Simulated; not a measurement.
# Hg3WO4: one candidate of a structure search

Where does this trial cell of Hg3WO4 go when cell and atoms are let free?

Program: an electronic-structure code. Level of theory: DFT PBE, scalar-relativistic, plane waves, PAW. These are calculated values, not measurements.

1 further run of the same task is left out (set aside as unsound or not needed).

### Step 1. The starting structure

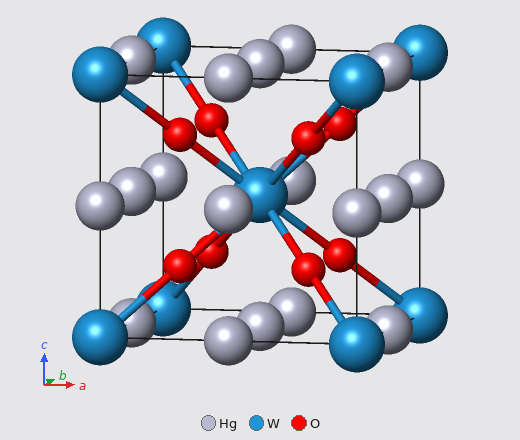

The starting structure, seen slightly off an axis (mercury light grey, tungsten blue, oxygen red). Atoms on the faces are drawn again on the opposite ones. The cell drawn here is the conventional one.

As a file:

```cif
data_structure
_symmetry_space_group_name_H-M 'Im-3m'
_symmetry_Int_Tables_number 229
_cell_length_a 6.0426
_cell_length_b 6.0426
_cell_length_c 6.0426
_cell_angle_alpha 90.000
_cell_angle_beta 90.000
_cell_angle_gamma 90.000
_cell_volume 220.63
loop_
_atom_site_label
_atom_site_type_symbol
_atom_site_symmetry_multiplicity
_atom_site_Wyckoff_symbol
_atom_site_fract_x
_atom_site_fract_y
_atom_site_fract_z
_atom_site_occupancy
Hg1 Hg 6 b 0.00000 0.00000 0.50000 1
W1 W 2 a 0.00000 0.00000 0.00000 1
O1 O 8 c 0.25000 0.25000 0.25000 1
```

A structure generator made this guess: ordered mixture on the cation sites of caesium chloride (Im-3m, No. 229). Lengths come from tabulated atomic sizes and are only a guess.

### Step 2. Probe: one point on a coarse mesh

The input, input.yaml:

```yaml
crystal:
  lattice:
    - [-3.02129503, 3.02129503, 3.02129503]
    - [3.02129503, -3.02129503, 3.02129503]
    - [3.02129503, 3.02129503, -3.02129503]
  atoms:
    - { symbol: Hg, position: [0.5, 0.5, 0.0] }
    - { symbol: Hg, position: [0.5, 0.0, 0.5] }
    - { symbol: Hg, position: [0.0, 0.5, 0.5] }
    - { symbol: W, position: [0.0, 0.0, 0.0] }
    - { symbol: O, position: [0.5, 0.5, 0.5] }
    - { symbol: O, position: [0.0, 0.0, 0.5] }
    - { symbol: O, position: [0.0, 0.5, 0.0] }
    - { symbol: O, position: [0.5, 0.0, 0.0] }
basis:
  ecutwfc: 420
kpoints:
  mp_grid: { grid: [4, 4, 4] }
hamiltonian:
  xc: pbe
scf:
  occupations: { method: gaussian, width: 0.1 }
  lower_state_search: "off"
output:
  forces: true
  stress: true
  eigenvalues: true
```

On the command line:

```
$ dft run input.yaml --threads 1 --pin off --max-ram 2048MiB --backend cpu --events-out ev --progress --plain --runs-dir out
```

Log, shortened:

```text
[...]
SCF converged after 6 iterations
Free energy (F): -54082.162975 eV
[...]
E sigma→0 (E₀):  -54082.151393 eV
Entropy (-TS):   -0.023164 eV (-2.896 meV/atom)
Fermi energy:    14.679627 eV
[...]
--- Forces (eV/Å), atoms counted from 1 ---
  atom   1  Hg     0.00000000    -0.00000000    -0.00000000
  atom   2  Hg     0.00000000     0.00000000     0.00000000
  atom   3  Hg    -0.00000000    -0.00000000     0.00000000
  atom   4  W     -0.00000000    -0.00000000    -0.00000000
  atom   5  O      0.00000000    -0.00000000     0.00000000
  atom   6  O      0.00000000     0.00000000    -0.00000000
  atom   7  O      0.00000000    -0.00000000     0.00000000
  atom   8  O      0.00000000     0.00000000     0.00000000
[...]
--- Stress (GPa, compression-positive) ---
       -8.754444      -0.000000      -0.000000
        0.000000      -8.754444       0.000000
        0.000000      -0.000000      -8.754444
  P = ⅓ Tr σ = -8.7544 GPa (-87.544 kbar)
--- Band table (eV; the first three rows and the last of 8) ---
[...]
```

Wall time 2.9 s (1 thread of Arm Neoverse V1, shared host); peak memory 0.38 GiB.

The probe gives pressure -8.8 GPa, largest force 0.00 eV/Å, gap on this mesh none (metal). A cheap, loose relaxation comes first.

### Step 3. Coarse relaxation

input.yaml: that of step 2 with these lines changed.

```diff
@@ -27 +27,9 @@
   eigenvalues: true
+  populations: true
+magnetization:
+  spin_polarized: true
+relax:
+  adjacent_minimum: "off"
+  f_tol: 0.04
+  max_steps: 70
+  cell: { stress_tol: 0.4 }
```

On the command line:

```
$ dft run input.yaml --threads 1 --pin off --max-ram 2048MiB --backend cpu --events-out ev --progress --plain --runs-dir out
```

Log:

```text
Warning: RAYON_NUM_THREADS=1 ignored (pool sized by the plan → 1); use --threads N
Engine: dft, aarch64-unknown-linux-gnu
Pseudopotentials: kind: paw
Pseudopotential: Hg, paw, valence charge 20, recommended cutoff 420 eV (normal), Hg.paw
Pseudopotential: W, paw, valence charge 14, recommended cutoff 420 eV (normal), W.paw
Pseudopotential: O, paw, valence charge 6, recommended cutoff 420 eV (normal), O.paw
Functional definition: PBE
  parameter kappa = 0.804
  parameter beta = 0.06672455060314922
  exchange = pbe_x(kappa = kappa, mu = beta*pi^2/3)
  correlation = pbe_c(beta = beta)
Crystal: 8 atoms, lattice volume = 110.316 Å³
Basis set: ecut = 420 eV, 2123 PW (Γ), exchange–correlation on 72×72×72 points (8 copies of the dense FFT grid, shifted against one another)
Bands: 59, of which v1, the nominal top of the filled ones, is band 49 counted from 1 (48 counted from 0)
Symmetry: 48 space group operations
Space group: Im-3m (ITA 229), of the structure as read, at distance tolerance 4.8e-5 Å
k-points: 8 of 64
Non-local potential: Hg, projectors of the file, l = 0: 3, l = 1: 2, l = 2: 2, l = 3: 1
Non-local potential: W, projectors of the file, l = 0: 3, l = 1: 2, l = 2: 2, l = 3: 1
Non-local potential: O, projectors of the file, l = 0: 2, l = 1: 2, l = 2: 1
PAW form: soft (Blöchl's): semilocal exchange-correlation on the pseudo side does not see the compensation charge
PAW one-centre angular grid: Hg, 590 points (default); XC on 64 Gauss nodes
PAW one-centre angular grid: W, 590 points (default); XC on 64 Gauss nodes
PAW one-centre angular grid: O, 110 points (default); XC on 64 Gauss nodes
Initial density: superposition of atomic densities (chi_scale 0.1, normalization cell, long waves kept (reshape's long-wave potential 0.02 eV rms))
Initial wavefunctions: pseudopotential atomic-orbital guess
Functional: x = pbe(κ = 0.804, μ = 0.2195149727645171), c = pbe(β = 0.06672455060314922)
SCF iter   1: F=—  HF=-54084.625977 eV  |F-HF|=—  |Δ(HF+E_count)|=         —  Δρ=4.16e-2 (↑4.16e-2 ↓4.16e-2)  dr2=1.37e1  dr2_m=0.00e0  M=0.000 μB ∫|m|=0.000 μB  β_m=0.30  ethr=3.10e-3  ⟨swp⟩=6.1  Hψ=1532  notcnv=0
preconditioner: auto → Resta (q_TF=auto, 2.675 Å⁻¹)  ε∞=8.6  [insulator: Δε(μ)=0.152 eV  Ē_g=10.387 eV  σ=0.100 eV  W_gap=0.65  n_scr=42 (ndim 8)  ℏωp=28.7 eV  f_vac=0.000  D(μ)=7.56/eV (n_scr^D=78)  ε∞_Penn≈8.6]
spin=Collinear: Resta preconditioning applied to the charge; magnetization (m = ρ↑ − ρ↓) channel mixes plain (no charge-response kernel on spin).
SCF iter   2: F=—  HF=-54082.583002 eV  |F-HF|=—  |Δ(HF+E_count)|=    2.04e0  Δρ=2.66e-2 (↑2.66e-2 ↓2.66e-2)  dr2=2.46e0  dr2_m=0.00e0  M=0.000 μB ∫|m|=0.000 μB  β_m=0.40  ethr=3.10e-3  ⟨swp⟩=2.6  Hψ=754  notcnv=0  defer=28
preconditioner: auto → Kerker (q_TF=auto, 2.675 Å⁻¹)  [metal: Δε(μ)=0.139 eV  Ē_g=9.845 eV  σ=0.100 eV  W_gap=0.50  n_scr=42 (ndim 8)  ℏωp=28.7 eV  f_vac=0.000  D(μ)=3.58/eV (n_scr^D=18)]
spin=Collinear: Kerker preconditioning applied to the charge; magnetization (m = ρ↑ − ρ↓) channel mixes plain (no charge-response kernel on spin).
SCF iter   3: F=—  HF=-54076.801087 eV  |F-HF|=—  |Δ(HF+E_count)|=    5.78e0  Δρ=6.79e-2 (↑6.79e-2 ↓6.40e-2)  dr2=1.77e0  dr2_m=4.10e0  M=6.555 μB ∫|m|=6.555 μB  ethr=2.51e-3  ⟨swp⟩=2.4  Hψ=746  notcnv=0  defer=26
Mixer restart at iter 3: flushing history
SCF iter   4: F=—  HF=-54081.643181 eV  |F-HF|=—  |Δ(HF+E_count)|=         —  Δρ=3.75e-2 (↑3.48e-2 ↓3.75e-2)  dr2=1.26e-1  dr2_m=1.25e0  M=2.626 μB ∫|m|=3.050 μB  β_m=0.40  ethr=1.81e-3  ⟨swp⟩=3.9  Hψ=1873  notcnv=0  defer=21
SCF iter   5: F=—  HF=-54082.044795 eV  |F-HF|=—  |Δ(HF+E_count)|=   4.02e-1  Δρ=2.46e-2 (↑2.39e-2 ↓2.46e-2)  dr2=5.00e-2  dr2_m=5.64e-1  M=2.544 μB ∫|m|=2.943 μB  β_m=0.70  ethr=1.28e-4  ⟨swp⟩=2.3  Hψ=1643  notcnv=0  defer=33
SCF iter   6: F=—  HF=-54082.351661 eV  |F-HF|=—  |Δ(HF+E_count)|=   3.07e-1  Δρ=3.22e-3 (↑1.63e-3 ↓3.22e-3)  dr2=2.87e-2  dr2_m=2.82e-3  M=2.406 μB ∫|m|=2.757 μB  β_m=0.71  ethr=5.11e-5  ⟨swp⟩=2.1  Hψ=1699  notcnv=0  defer=33
SCF iter   7: F=—  HF=-54082.350025 eV  |F-HF|=—  |Δ(HF+E_count)|=   1.64e-3  Δρ=1.86e-3 (↑1.86e-3 ↓6.44e-4)  dr2=2.18e-3  dr2_m=1.21e-3  M=2.406 μB ∫|m|=2.765 μB  β_m=0.79  ethr=2.93e-5  ⟨swp⟩=1.6  Hψ=1191  notcnv=0  defer=37
SCF iter   8: F=—  HF=-54082.350776 eV  |F-HF|=—  |Δ(HF+E_count)|=   7.51e-4  Δρ=6.13e-4 (↑4.10e-4 ↓6.13e-4)  dr2=2.27e-4  dr2_m=2.29e-4  M=2.407 μB ∫|m|=2.763 μB  β_m=0.83  ethr=2.22e-6  ⟨swp⟩=1.8  Hψ=1234  notcnv=0  defer=37
SCF iter   9: F=—  HF=-54082.350935 eV  |F-HF|=—  |Δ(HF+E_count)|=   1.59e-4  Δρ=2.26e-4 (↑2.26e-4 ↓1.25e-4)  dr2=3.18e-5  dr2_m=2.65e-5  M=2.407 μB ∫|m|=2.765 μB  β_m=0.91  ethr=2.31e-7  ⟨swp⟩=2.0  Hψ=1416  notcnv=0  defer=37
SCF iter  10: F=—  HF=-54082.350946 eV  |F-HF|=—  |Δ(HF+E_count)|=   1.03e-5  Δρ=3.07e-5 (↑2.98e-5 ↓3.07e-5)  dr2=1.71e-6  dr2_m=5.93e-7  M=2.407 μB ∫|m|=2.768 μB  β_m=0.96  ethr=3.24e-8  ⟨swp⟩=2.1  Hψ=1508  notcnv=0  defer=37
SCF iter  11: F=—  HF=-54082.350947 eV  |F-HF|=—  |Δ(HF+E_count)|=   8.55e-7  Δρ=5.87e-6 (↑5.87e-6 ↓4.72e-6)  dr2=1.43e-7  dr2_m=1.33e-8  M=2.407 μB ∫|m|=2.768 μB  β_m=0.98  ethr=1.75e-9  ⟨swp⟩=2.0  Hψ=1515  notcnv=0  defer=37
iter 12 did not close the SCF: its close was put off until two iterations running show no level that it waits for move by more than its bar (scf_convergence_deferred on its scf_iter line)
SCF iter  12: F=-54082.350947 eV  HF=-54082.350947 eV  |F-HF|=2.44e-9  |Δ(HF+E_count)|=  9.02e-10  Δρ=1.81e-6 (↑1.81e-6 ↓1.06e-6)  dr2=5.82e-9  dr2_m=1.22e-9  M=2.407 μB ∫|m|=2.769 μB  β_m=0.99  ethr=1.02e-10  ⟨swp⟩=9.0  Hψ=3133  notcnv=0
iter 13 did not close the SCF: its close was put off until two iterations running show no level that it waits for move by more than its bar (scf_convergence_deferred on its scf_iter line)
SCF iter  13: F=-54082.350947 eV  HF=-54082.350947 eV  |F-HF|=2.91e-10  |Δ(HF+E_count)|=  4.37e-10  Δρ=5.01e-7 (↑5.01e-7 ↓2.91e-7)  dr2=5.29e-10  dr2_m=8.66e-11  M=2.407 μB ∫|m|=2.769 μB  β_m=0.99  ethr=5.93e-12  ⟨swp⟩=1.1  Hψ=2580  notcnv=0
SCF iter  14: F=-54082.350947 eV  HF=-54082.350947 eV  |F-HF|=4.37e-11  |Δ(HF+E_count)|=  1.46e-11  Δρ=1.13e-7 (↑1.13e-7 ↓9.59e-8)  dr2=5.24e-11  dr2_m=2.29e-12  M=2.407 μB ∫|m|=2.769 μB  ethr=1.00e-12  ⟨swp⟩=1.0  Hψ=2542  notcnv=0
SCF 1 converged in 14 iterations: F = -54082.350947 eV  dr2 = 5.24e-11
relax step   1: F+E_penalty+E_count = -54082.35094653 eV  Δ(F+E_penalty+E_count) = +0.000e0 eV  max|allowed force component| = 4.036e-29 eV/Å  Δτ_max = 0.0000 Å  P = -6.575 GPa  Ω = 110.316 Å³  (14 SCF iters, dr2 threshold 1.00e-7 eV, accepted)
[... 17 lines left out ...]
relax step   2: F+E_penalty+E_count = -54082.29738410 eV  Δ(F+E_penalty+E_count) = +5.356e-2 eV  max|allowed force component| = 4.271e-29 eV/Å  Δτ_max = 0.0000 Å  P = +10.626 GPa  Ω = 98.534 Å³  energy of the carried Pulay correction = +3.900e-2 eV  (8 SCF iters, dr2 threshold 8.00e-7 eV, rejected (line search))
[... 15 lines left out ...]
relax step   3: F+E_penalty+E_count = -54082.47764078 eV  Δ(F+E_penalty+E_count) = -1.267e-1 eV  max|allowed force component| = 3.972e-29 eV/Å  Δτ_max = 0.0000 Å  P = -0.564 GPa  Ω = 105.495 Å³  energy of the carried Pulay correction = +1.545e-2 eV  (9 SCF iters, accepted)
[... 9 lines left out ...]
relax step   4: F+E_penalty+E_count = -54082.47975173 eV  Δ(F+E_penalty+E_count) = -2.111e-3 eV  max|allowed force component| = 4.820e-29 eV/Å  Δτ_max = 0.0000 Å  P = +0.049 GPa  Ω = 105.064 Å³  energy of the carried Pulay correction = +1.686e-2 eV  (4 SCF iters, dr2 threshold 7.95e-7 eV, accepted)
[... 11 lines left out ...]
relax step   5: F+E_penalty+E_count = -54082.46788344 eV  Δ(F+E_penalty+E_count) = +1.187e-2 eV  max|allowed force component| = 4.094e-29 eV/Å  Δτ_max = 0.0000 Å  P = -0.185 GPa  Ω = 105.064 Å³  stress off target by 1.85e-1 GPa  SCF on the basis re-selected at this cell (its energy is not comparable with the rows above)  (6 SCF iters)
basis re-selected at this cell: Δ(F+E_penalty+E_count) = +1.187e-2 eV, ΔP = -0.233 GPa vs the last step (what re-selecting the basis moved, of the pressure what is left beyond the Pulay correction that the steps carried, after the strain that the cell walked since its last selection, with what the two solves' SCF thresholds leave and, on support functions, any second-order correction that the steps lacked; it is no measure of the basis error at this ecutwfc). This SCF's stress stands 1.85e-1 GPa from its target on what of the cell is left free (relax.cell.stress_tol is 4.00e-1 GPa) and its largest allowed force component is 4.09e-29 eV/Å (relax.f_tol is 4.00e-2 eV/Å): within both
SCF converged after 6 iterations
Magnetization: 2.3855 μB (50.1928 up, 47.8072 down)
Absolute magnetization: 2.7022 μB (∫|ρ↑−ρ↓|, with the PAW one-centre terms)
Spin contamination: 0.0619 ħ² per cell (⟨S²⟩ above its minimum at these occupations)
Per-site moments (μB) at R_I (Å): [(0.008641695646505685, 1.0619044342907087), (0.008641695646506116, 1.0619044342907087), (0.008641695646505814, 1.0619044342907087), (1.6245766960328927, 1.0619044342907082), (0.03343995815046962, 1.0619044342907087), (0.0334399581504701, 1.0619044342907087), (0.033439958150469906, 1.0619044342907087), (0.03343995815046999, 1.0619044342907082)]
Free energy (F): -54082.467883 eV
Harris-Foulkes:  -54082.467883 eV  (|F-HF|=7.28e-11)
Internal energy: -54082.459758 eV  (E = F + TS)
E sigma→0 (E₀):  -54082.463821 eV
Entropy (-TS):   -0.008125 eV (-1.016 meV/atom)
Fermi energy:    15.923053 eV
--- Per-component energies (eV) ---
  E_band       = -1097.715634
  E_kinetic    = 2943.715840
  E_local      = -8488.619206  (includes V_loc(G=0)·N_el)
  E_nonlocal   = 419.290139
  E_hartree    = 3503.440397
  E_xc         = -1216.182636
  E_vxc        = -1393.231448  (∫ρ·V_xc dr)
  E_paw        = -39024.844997  (= ΣΔE_a)
  E_vpaw       = -1585.763962  (= ΣTr[D̂ρ^β])
  E_aug_tail   = 0.011882  (compensation charges beyond the density's cutoff)
  E_ewald      = -12219.271176
  E_smearing   = -0.008125  (= −TS)
  E_closure    = -0.000000  (closes the sum)
  Σ components = -54082.467883   (vs F -54082.467883, Δ=0.00e0)
--- Forces (eV/Å), atoms counted from 1 ---
  atom   1  Hg     0.00000000     0.00000000    -0.00000000
  atom   2  Hg     0.00000000    -0.00000000     0.00000000
  atom   3  Hg     0.00000000    -0.00000000    -0.00000000
  atom   4  W     -0.00000000    -0.00000000     0.00000000
  atom   5  O      0.00000000     0.00000000     0.00000000
  atom   6  O      0.00000000     0.00000000    -0.00000000
  atom   7  O      0.00000000    -0.00000000     0.00000000
  atom   8  O      0.00000000    -0.00000000    -0.00000000
  max |Σ_I F_I| component: 1.34e-28 eV/Å
--- Stress (GPa, compression-positive) ---
       -0.184638      -0.000000       0.000000
        0.000000      -0.184638      -0.000000
       -0.000000      -0.000000      -0.184638
  P = ⅓ Tr σ = -0.1846 GPa (-1.846 kbar)
--- Band table (eV; the first three rows and the last of 16) ---
  k-point 0 ↑: bands = ["-98.7061", "-98.7038", "-98.7038", "-59.7562", "-47.2386", "-47.2386", "-47.2386", "-47.2145", "-47.2145", "-47.2145", "-47.1599", "-47.1599", "-47.1599", "-24.0553", "-24.0553", "-24.0553", "-2.9704", "-1.9922", "-1.9922", "-1.9922", "7.9712", "7.9712", "8.3072", "8.9757", "8.9757", "9.2657", "9.2657", "9.2657", "9.4425", "9.4425", "9.4425", "9.8790", "9.8790", "9.8790", "10.7121", "10.7121", "10.7121", "10.7356", "10.7735", "10.7735", "10.7735", "11.6239", "13.1118", "13.1118", "13.1118", "13.5724", "13.7670", "13.7670", "13.9783", "13.9783", "15.3835", "15.3835", "15.3835", "18.2676", "18.2676", "18.9766", "22.9680", "22.9680", "22.9680"]
[... 3 lines left out ...]
--- Relaxed structure (4 steps of the walk, 3 accepted, 1 SCFs on fresh bases) ---
  F+E_penalty+E_count = -54082.46788344 eV   max|allowed force component| = 4.094e-29 eV/Å   (the final SCF, on the basis selected at the relaxed cell)
  cell:  # Å, volume = 105.0637 Å³
    - [-2.9725615078370806, 2.9725615078370806, 2.9725615078370806]
    - [2.9725615078370806, -2.9725615078370806, 2.9725615078370806]
    - [2.9725615078370806, 2.9725615078370806, -2.9725615078370806]
  atoms:
    - { symbol: Hg, position: [0.5, 0.5, -1.0458920122159462e-34] }
    - { symbol: Hg, position: [0.5, 5.527071609334884e-36, 0.5] }
    - { symbol: Hg, position: [2.806051740094336e-35, 0.5, 0.5] }
    - { symbol: W, position: [6.923208893367002e-48, -2.38584429556032e-46, -2.3490726732329128e-46] }
    - { symbol: O, position: [0.5, 0.5, 0.5] }
    - { symbol: O, position: [0.0, 0.0, 0.5] }
    - { symbol: O, position: [0.0, 0.5, 0.0] }
    - { symbol: O, position: [0.5, 0.0, 0.0] }
--- Löwdin populations: 8 sites ---
  site symbol       q [e]    m [muB]
     0     Hg     18.8627    -0.0122
     1     Hg     18.8627    -0.0122
     2     Hg     18.8627    -0.0122
     3      W     13.1677     2.2749
     4      O      6.8967     0.0297
     5      O      6.8967     0.0297
     6      O      6.8967     0.0297
     7      O      6.8967     0.0297
  spilling = 0.006707 (of n_electrons = 98.000000)
```

Wall time 38 s (1 thread of Arm Neoverse V1, shared host); peak memory 0.44 GiB.

The steps of the relaxation:

```
step  E - E(step 1) (eV/cell)  largest force component (eV/Å)  pressure (GPa)  volume (Å³)
   1                   0.0000                          0.0000           -6.57       110.32
   2                   0.0536                          0.0000           10.63        98.53
   3                  -0.1267                          0.0000           -0.56       105.49
   4                  -0.1288                          0.0000            0.05       105.06
   5                  -0.1169                          0.0000           -0.18       105.06
```

Step 1 is the start. Step 5 repeats the geometry before it on a plane-wave basis chosen anew for that cell, so its energy need not be comparable with the rows above. Step 2 was tried and not accepted.

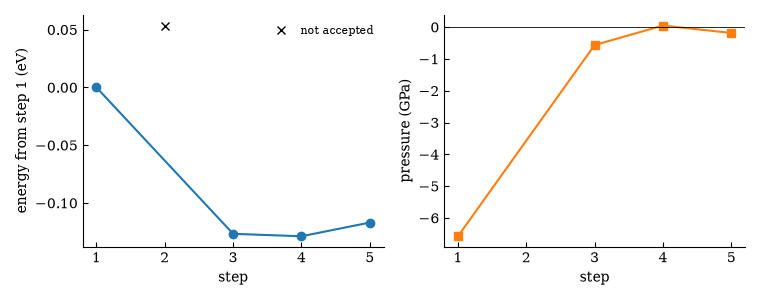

Energy and pressure along the relaxation.

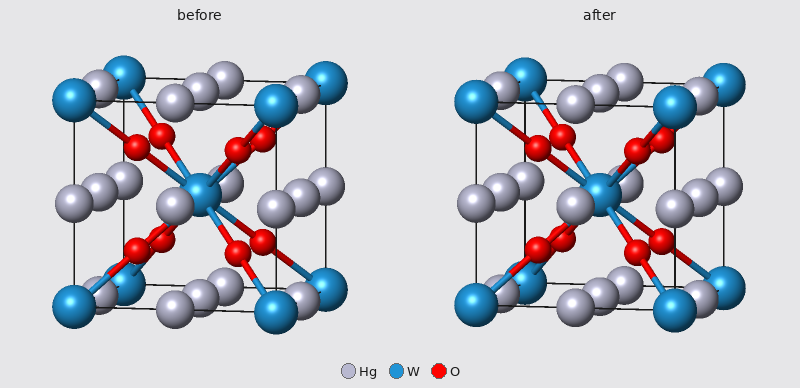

Before and after, at one scale. The change is too small to see at this scale.

Lengths and angles in the start's conventional setting:

|  | before | after | change |
| --- | --- | --- | --- |
| a (Å) | 6.043 | 5.945 | -1.6 % |
| b (Å) | 6.043 | 5.945 | -1.6 % |
| c (Å) | 6.043 | 5.945 | -1.6 % |
| volume (Å³/atom) | 13.79 | 13.13 | -4.8 % |
| shortest distance (Å) | 2.617 | 2.574 | -1.6 % |
| space group (0.01 Å) | Im-3m | Im-3m | same |

The run keeps the 48 symmetry operations of the start, so it could not have lowered the symmetry.

Per atom:

```tsv
atom	moment in the atom's sphere (μB)	Löwdin electrons
Hg1	0.01	18.86
Hg2	0.01	18.86
Hg3	0.01	18.86
W4	1.62	13.17
O5	0.03	6.90
O6	0.03	6.90
O7	0.03	6.90
O8	0.03	6.90
```

The Löwdin counts miss 0.66 of the 98 electrons, which the atomic orbitals do not span, so they are no charges.

(Continued in part 2 of 2.)
